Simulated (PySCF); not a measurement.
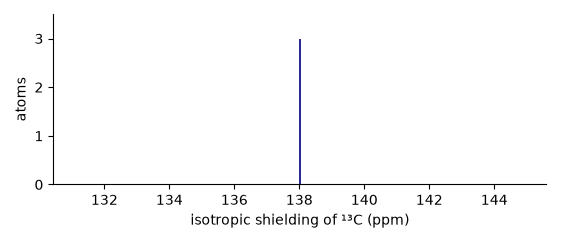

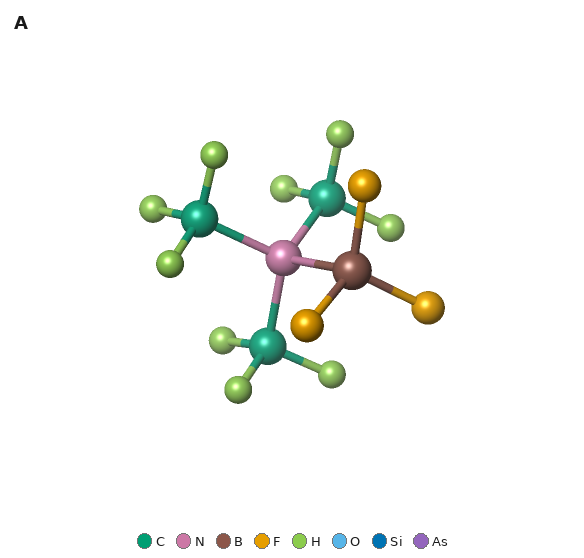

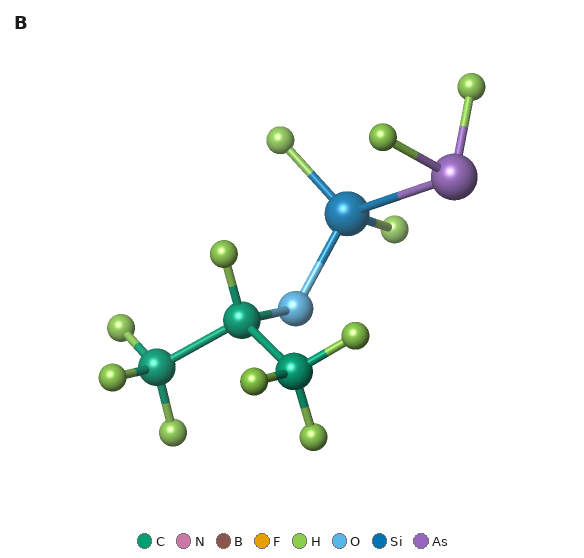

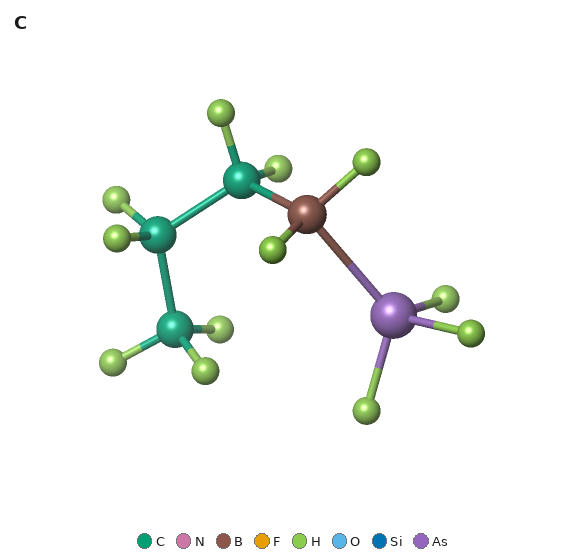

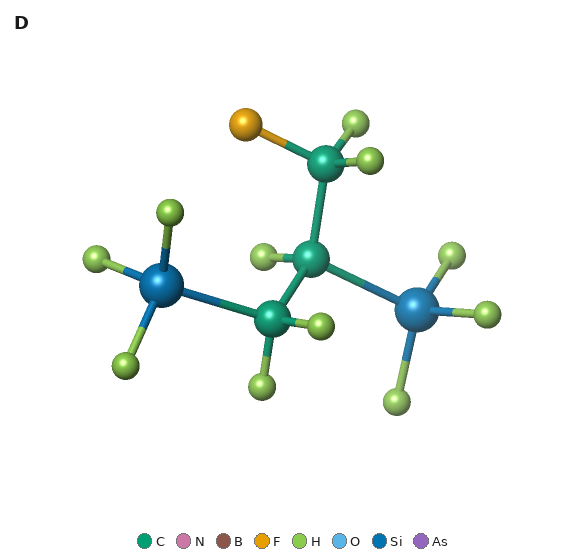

The sticks are computed shieldings of one of the molecules, for one fixed geometry (PBE0-D3(BJ)/def2-SVP) with near-equal lines merged to their mean. Low shielding means a high chemical shift. Method: GIAO PBE0/pcSseg-1 NMR shielding, non-relativistic, gas phase (PySCF 2.14.0).

Which molecule gives this pattern?

Answer. A, `C[N+](C)(C)[B-](F)(F)F`. Its 3 C atoms give lines at 138.0 (3 atoms) ppm.

Cost: 4 timed runs behind this (PBE0/pcSseg-1 NMR shielding; inputs of 17 atoms) needed 21 to 26 s of wall time each, on one thread (processor not recorded).
